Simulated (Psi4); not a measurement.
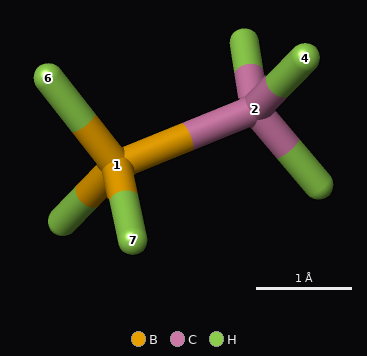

*The structure (stick view, seen at a tilt; atoms are numbered from 1 in the order of the input).*

Bond lengths as drawn: B–C 1.65 Å, B–H 1.23 Å and C–H 1.10 Å.

CH$_{6}$B (charge −1): polarizability calculation

- system: CH$_{6}$B, charge −1
- method: PBE/cc-pVQZ-F12, RKS (Psi4 1.11)

The geometry comes from this level: GFN2-xTB.

### Input file (input.in)
```
memory 1600 mb

molecule molecule1 {
  -1 1
  B     -0.002120     0.003030    -0.820260
  C      0.002160    -0.002850     0.828840
  H     -1.010180     0.041900     1.245300
  H      0.550190     0.849940     1.244930
  H      0.469650    -0.905360     1.238890
  H      1.151450    -0.035240    -1.249110
  H     -0.546150     1.024230    -1.240270
  H     -0.615010    -0.975650    -1.248310
  units angstrom
  symmetry c1
}

set basis cc-pVQZ-F12
set reference rks
set puream true
set scf_type df
set dft_radial_points 99
set dft_spherical_points 590

properties("pbe", properties=['dipole_polarizabilities'])
```

Hardware: 1 thread of AMD EPYC (Zen 4), 16 GiB of memory available, shared host.

Run as:
```bash
psi4 input.in input.out -n 1
```

### Log
```
Psi4 1.11 release

   => Loading Basis Set <=

    Name: CC-PVQZ-F12
    Role: ORBITAL
    Keyword: BASIS

         ---------------------------------------------------------
                                   SCF
                              RKS Reference
                        1 Threads,   1525 MiB Core
         ---------------------------------------------------------

  ==> Geometry <==

    Molecular point group: c1
    Full point group: C1

    Geometry (in Angstrom), charge = -1, multiplicity = 1:

       Center              X                  Y                   Z               Mass
    ------------   -----------------  -----------------  -----------------  -----------------
         B           -0.002207068390     0.003065214905    -0.851473592654    11.009305360000
         C            0.002072931610    -0.002814785095     0.797626407346    12.000000000000
         H           -1.010267068390     0.041935214905     1.214086407346     1.007825032230
         H            0.550102931610     0.849975214905     1.213716407346     1.007825032230
         H            0.469562931610    -0.905324785095     1.207676407346     1.007825032230
         H            1.151362931610    -0.035204785095    -1.280323592654     1.007825032230
         H           -0.546237068390     1.024265214905    -1.271483592654     1.007825032230
         H           -0.615097068390    -0.975614785095    -1.279523592654     1.007825032230

  Running in c1 symmetry.

  Rotational constants: A =      2.35854  B =      0.59022  C =      0.59021 [cm^-1]
  Rotational constants: A =  70707.14800  B =  17694.29943  C =  17694.00695 [MHz]
  Nuclear repulsion =   35.575081270040862

  Charge       = -1
  Multiplicity = 1
  Electrons    = 18
  Nalpha       = 9
  Nbeta        = 9

  ==> Algorithm <==

  SCF Algorithm Type is DF.
  DIIS enabled.
  MOM disabled.
  Fractional occupation disabled.
  Guess Type is SAD.
  Energy threshold   = 1.00e-06
  Density threshold  = 1.00e-06
  Integral threshold = 1.00e-12

  ==> Primary Basis <==

  Basis Set: CC-PVQZ-F12
    Blend: CC-PVQZ-F12
    Number of shells: 118
    Number of basis functions: 378
    Number of Cartesian functions: 458
    Spherical Harmonics?: true
    Max angular momentum: 4

  ==> DFT Potential <==

   => LibXC <=

    Version 7.1.2

   => Composite Functional: PBE <=

    PBE GGA Exchange-Correlation Functional

    Deriv               =              1
    GGA                 =           TRUE
    Meta                =          FALSE

    Exchange Hybrid     =          FALSE
    MP2 Hybrid          =          FALSE

   => Exchange Functionals <=

    1.0000     XC_GGA_X_PBE

   => Correlation Functionals <=

    1.0000     XC_GGA_C_PBE

   => LibXC Density Thresholds  <==

    XC_GGA_C_PBE:  1.00E-12
    XC_GGA_X_PBE:  1.00E-15

   => Molecular Quadrature <=

    Radial Scheme          =       TREUTLER
    Pruning Scheme         =           NONE
    Nuclear Scheme         =       TREUTLER

    Blocking Scheme        =         OCTREE
    BS radius alpha        =              1
    Pruning alpha          =              1
    Radial Points          =             99
    Spherical Points       =            590
    Total Points           =         447463
    Total Blocks           =           3187
    Max Points             =            256
    Max Functions          =            378
    Weights Tolerance      =       1.00E-15

   => Loading Basis Set <=

    Name: (CC-PVQZ-F12 AUX)
    Role: JKFIT
    Keyword: DF_BASIS_SCF

  ==> Integral Setup <==

  DFHelper Memory: AOs need 0.882 GiB; user supplied 0.882 GiB.
  SCF_SUBTYPE=INCORE selected. In-core MEM_DF algorithm will be used.
  Using in-core AOs.

  ==> MemDFJK: Density-Fitted J/K Matrices <==

    J tasked:                   Yes
    K tasked:                    No
    wK tasked:                   No
    Memory [MiB]:               903
    Algorithm:                 Core
    Schwarz Cutoff:           1E-12
    Mask sparsity (%):       0.6915
    Fitting Condition:        1E-10

   => Auxiliary Basis Set <=

  Basis Set: (CC-PVQZ-F12 AUX)
    Blend: CC-PV5Z-JKFIT
    Number of shells: 166
    Number of basis functions: 790
    Number of Cartesian functions: 1140
    Spherical Harmonics?: true
    Max angular momentum: 6

  Cached 5.6% of DFT collocation blocks in 0.242 [GiB].

  Minimum eigenvalue in the overlap matrix is 7.8607912154E-06.
  Reciprocal condition number of the overlap matrix is 6.1307748233E-07.
    Using symmetric orthogonalization.

  ==> Pre-Iterations <==

  SCF Guess: Superposition of Atomic Densities via on-the-fly atomic UHF (no occupation information).

   -------------------------
    Irrep   Nso     Nmo
   -------------------------
     A        378     378
   -------------------------
    Total     378     378
   -------------------------

  ==> Iterations <==

                           Total Energy        Delta E     RMS |[F,P]|

   @DF-RKS iter SAD:   -65.73505446212633   -6.57351e+01   0.00000e+00
   @DF-RKS iter   1:   -65.74748941154863   -1.24349e-02   2.96361e-03 DIIS/ADIIS
   @DF-RKS iter   2:   -59.69594091718941    6.05155e+00   5.48793e-03 DIIS/ADIIS
   @DF-RKS iter   3:   -66.39872761996111   -6.70279e+00   8.25217e-04 DIIS/ADIIS
   @DF-RKS iter   4:   -66.47017193180031   -7.14443e-02   5.08551e-04 DIIS/ADIIS
   @DF-RKS iter   5:   -66.48654080545732   -1.63689e-02   2.21862e-04 DIIS/ADIIS
   @DF-RKS iter   6:   -66.49097607049364   -4.43527e-03   1.80960e-05 DIIS
   @DF-RKS iter   7:   -66.49100518040500   -2.91099e-05   4.50969e-06 DIIS
   @DF-RKS iter   8:   -66.49100685306935   -1.67266e-06   4.26290e-07 DIIS
   @DF-RKS iter   9:   -66.49100687309276   -2.00234e-08   1.00534e-07 DIIS
  Energy and wave function converged.

  ==> Post-Iterations <==

   Electrons on quadrature grid:
      Ntotal   =   17.9999858183 ; deviation = -1.418e-05

    Orbital Energies [Eh]
    ---------------------

    Doubly Occupied:

       1A     -9.647929     2A     -6.205917     3A     -0.406617
       4A     -0.198774     5A     -0.143659     6A     -0.143569
       7A     -0.035586     8A     -0.021080     9A     -0.021025

    Virtual:

      10A      0.104641    11A      0.114445    12A      0.114447
      13A      0.119039    14A      0.157176    15A      0.157264
      16A      0.157267    17A      0.192186    18A      0.233397
      19A      0.233407    20A      0.249848    21A      0.249858
      22A      0.249931    23A      0.274060    24A      0.274093
      25A      0.284553    26A      0.314981    27A      0.326898
      28A      0.341859    29A      0.341883    30A      0.399537
      31A      0.426392    32A      0.426433    33A      0.429496
      34A      0.429583    35A      0.441111    36A      0.463351
      37A      0.463377    38A      0.474545    39A      0.519277
      40A      0.524041    41A      0.524057    42A      0.531573
      43A      0.575778    44A      0.575821    45A      0.590940
      46A      0.599785    47A      0.605920    48A      0.659844
      49A      0.659886    50A      0.683302    51A      0.683343
      52A      0.691736    53A      0.710530    54A      0.742206
      55A      0.742228    56A      0.761133    57A      0.761193
      58A      0.777138    59A      0.777187    60A      0.798229
      61A      0.831629    62A      0.831665    63A      0.833029
      64A      0.847503    65A      0.847536    66A      0.866208
      67A      0.896392    68A      0.916410    69A      0.916490
      70A      0.920187    71A      0.950847    72A      0.989052
      73A      0.989101    74A      1.001899    75A      1.001940
      76A      1.068677    77A      1.095697    78A      1.099917
      79A      1.099967    80A      1.126004    81A      1.127017
      82A      1.198884    83A      1.198931    84A      1.268385
      85A      1.268558    86A      1.274575    87A      1.283347
      88A      1.298268    89A      1.298308    90A      1.329477
      91A      1.330151    92A      1.330182    93A      1.393063
      94A      1.393120    95A      1.460548    96A      1.460670
      97A      1.506824    98A      1.506895    99A      1.520396
     100A      1.533403   101A      1.533440   102A      1.540740
     103A      1.565914   104A      1.590402   105A      1.597841
     106A      1.597936   107A      1.615008   108A      1.615074
     109A      1.638810   110A      1.648411   111A      1.648523
     112A      1.675323   113A      1.675361   114A      1.698738
     115A      1.727595   116A      1.744660   117A      1.768008
     118A      1.768115   119A      1.802579   120A      1.802623
     121A      1.803932   122A      1.827197   123A      1.849681
     124A      1.849809   125A      1.869978   126A      1.885927
     127A      1.886029   128A      1.948547   129A      1.978853
     130A      1.978988   131A      1.999127   132A      2.043031
     133A      2.043114   134A      2.066215   135A      2.096542
     136A      2.123081   137A      2.123396   138A      2.150280
     139A      2.178170   140A      2.178360   141A      2.203356
     142A      2.203459   143A      2.242065   144A      2.265657
     145A      2.294645   146A      2.294848   147A      2.335464
     148A      2.343675   149A      2.343758   150A      2.372160
     151A      2.402814   152A      2.436848   153A      2.437009
     154A      2.515329   155A      2.515524   156A      2.536082
     157A      2.601728   158A      2.606960   159A      2.607036
     160A      2.610676   161A      2.623164   162A      2.623336
     163A      2.705217   164A      2.705291   165A      2.730274
     166A      2.730404   167A      2.730594   168A      2.768489
     169A      2.829282   170A      2.829462   171A      2.830695
     172A      2.853957   173A      2.854139   174A      2.874863
     175A      2.875010   176A      2.898415   177A      2.912402
     178A      2.912522   179A      2.912572   180A      2.946505
     181A      2.968542   182A      2.968653   183A      2.988130
     184A      2.988444   185A      3.030356   186A      3.074778
     187A      3.102817   188A      3.131118   189A      3.131364
     190A      3.185427   191A      3.185731   192A      3.195447
     193A      3.204149   194A      3.231443   195A      3.231693
     196A      3.240838   197A      3.241290   198A      3.253435
     199A      3.282603   200A      3.306926   201A      3.307155
     202A      3.354204   203A      3.354353   204A      3.361755
     205A      3.382659   206A      3.382722   207A      3.438543
     208A      3.487840   209A      3.488041   210A      3.530757
     211A      3.530988   212A      3.598644   213A      3.598791
     214A      3.602207   215A      3.669472   216A      3.669615
     217A      3.685101   218A      3.725974   219A      3.726318
     220A      3.750076   221A      3.761625   222A      3.834029
     223A      3.886553   224A      3.886607   225A      3.930838
     226A      3.933299   227A      3.943863   228A      3.944009
     229A      4.061769   230A      4.065132   231A      4.065255
     232A      4.126222   233A      4.142913   234A      4.143206
     235A      4.357437   236A      4.357569   237A      4.377065
     238A      4.482640   239A      4.482777   240A      4.532224
     241A      4.642181   242A      4.642279   243A      4.703912
     244A      4.741020   245A      4.741262   246A      4.750948
     247A      4.813807   248A      4.813970   249A      4.832882
     250A      4.887119   251A      4.887242   252A      4.950238
     253A      4.957502   254A      4.957626   255A      4.976600
     256A      5.006634   257A      5.006896   258A      5.044935
     259A      5.085417   260A      5.131043   261A      5.131492
     262A      5.140131   263A      5.233245   264A      5.233396
     265A      5.260607   266A      5.318617   267A      5.351371
     268A      5.351653   269A      5.400785   270A      5.400937
     271A      5.438181   272A      5.561231   273A      5.618183
     274A      5.618317   275A      5.629328   276A      5.720803
     277A      5.721024   278A      5.781248   279A      5.781504
     280A      5.840304   281A      5.847187   282A      5.847272
     283A      5.898168   284A      5.898706   285A      5.961403
     286A      6.133343   287A      6.144054   288A      6.144273
     289A      6.226296   290A      6.248501   291A      6.248624
     292A      6.259303   293A      6.284966   294A      6.310291
     295A      6.310593   296A      6.459892   297A      6.482889
     298A      6.483192   299A      6.639724   300A      6.655973
     301A      6.656562   302A      6.690737   303A      6.691091
     304A      6.805800   305A      6.912840   306A      6.913177
     307A      7.060940   308A      7.061288   309A      7.093621
     310A      7.154753   311A      7.154944   312A      7.323595
     313A      7.333899   314A      7.627509   315A      7.628667
     316A      7.716768   317A      7.717396   318A      7.740114
     319A      7.749638   320A      7.874485   321A      7.874727
     322A      7.945588   323A      8.003694   324A      8.003864
     325A      8.172490   326A      8.570697   327A      8.585752
     328A      8.586509   329A      8.602107   330A      8.761027
     331A      8.761186   332A      8.885912   333A      9.065156
     334A      9.066023   335A      9.352741   336A      9.974107
     337A     10.310367   338A     10.310562   339A     10.998577
     340A     10.999154   341A     11.117900   342A     12.351242
     343A     12.351348   344A     12.494982   345A     12.568709
     346A     12.568870   347A     12.571797   348A     12.631119
     349A     12.631511   350A     12.706317   351A     12.821453
     352A     12.821984   353A     13.058126   354A     13.113865
     355A     13.281867   356A     13.282347   357A     13.505125
     358A     13.507079   359A     13.507784   360A     14.521275
     361A     14.521591   362A     14.598757   363A     14.599919
     364A     14.686042   365A     14.686753   366A     14.912005
     367A     15.095906   368A     16.184988   369A     16.201647
     370A     16.203696   371A     17.406009   372A     17.407377
     373A     17.448597   374A     25.108588   375A     25.109570
     376A     25.335318   377A     27.916921   378A     38.125192

    Final Occupation by Irrep:
              A
    DOCC [     9 ]
    NA   [     9 ]
    NB   [     9 ]

  @DF-RKS Final Energy:   -66.49100687309276

   => Energetics <=

    Nuclear Repulsion Energy =             35.5750812700408616
    One-Electron Energy =                -162.0516612040017606
    Two-Electron Energy =                  71.7686151379520680
    DFT Exchange-Correlation Energy =     -11.7830420770839339
    Empirical Dispersion Energy =           0.0000000000000000
    VV10 Nonlocal Energy =                  0.0000000000000000
    Total Energy =                        -66.4910068730927577

Computation Completed

Properties will be evaluated at   0.000000,   0.000000,   0.000000 [a0]

Properties computed using the PBE density matrix

 Multipole Moments:

 ------------------------------------------------------------------------------------
     Multipole            Electronic (a.u.)      Nuclear  (a.u.)        Total (a.u.)
 ------------------------------------------------------------------------------------

 L = 1.  Multiply by 2.5417464519 to convert [e a0] to [Debye]
 Dipole X            :          0.0016231            0.0015682            0.0031912
 Dipole Y            :         -0.0012885           -0.0028938           -0.0041823
 Dipole Z            :          0.6914011            0.6284075            1.3198086
 Magnitude           :                                                    1.3198191

 ------------------------------------------------------------------------------------

         ---------------------------------------------------------
                       CPSCF Linear Response Solver
         ---------------------------------------------------------

   ==> Requested Responses <==

    Dipole polarizabilities

   ==> Coupled-Perturbed RKS Solver <==

    Maxiter             =         100
    Convergence         =   1.000E-06
    Number of equations =           3
   -----------------------------------------------------
     Iter   Residual RMS      Max RMS  Remain  Time [s]
   -----------------------------------------------------
    Guess      2.689e+00    2.784e+00       3        26
        1      7.114e-01    7.604e-01       3        52
        2      2.091e-01    2.755e-01       3        78
        3      3.340e-02    6.363e-02       3       106
        4      5.633e-03    1.086e-02       3       132
        5      1.969e-03    3.646e-03       3       158
        6      4.477e-04    1.055e-03       3       184
        7      7.542e-05    1.061e-04       3       211
        8      1.387e-05    2.356e-05       3       239
        9      3.484e-06    7.899e-06       3       266
       10      3.608e-07    4.619e-07       0       294
   -----------------------------------------------------

    Solver has converged.

   ==> Response Properties <==

    => Dipole polarizabilities <=

              X          Y          Z
    ----- ---------- ---------- ----------
      X     52.48192    0.00521    0.02617
      Y      0.00521   52.48252   -0.03430
      Z      0.02617   -0.03430   62.60204

	total time  =        368 seconds =       6.13 minutes

    Psi4 run time: 0:06:08.36
```

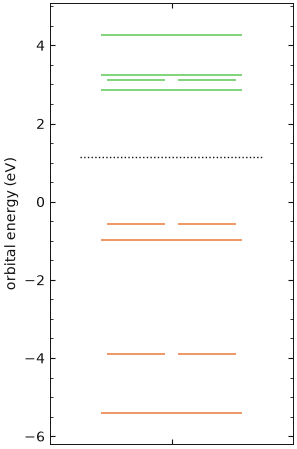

*Orbital energies near the frontier; the dotted line parts filled from empty levels, and levels within 0.02 eV of each other stand side by side.*

Highest filled −0.57 eV, lowest empty 2.85 eV, 3.42 eV apart.

### Key numbers

```tsv
quantity	value
outcome	converged
total energy	−66.491007 hartree
basis functions	378
HOMO	−0.57 eV
LUMO	2.85 eV
wall time	6.2 min
peak memory	1.4 GiB
```
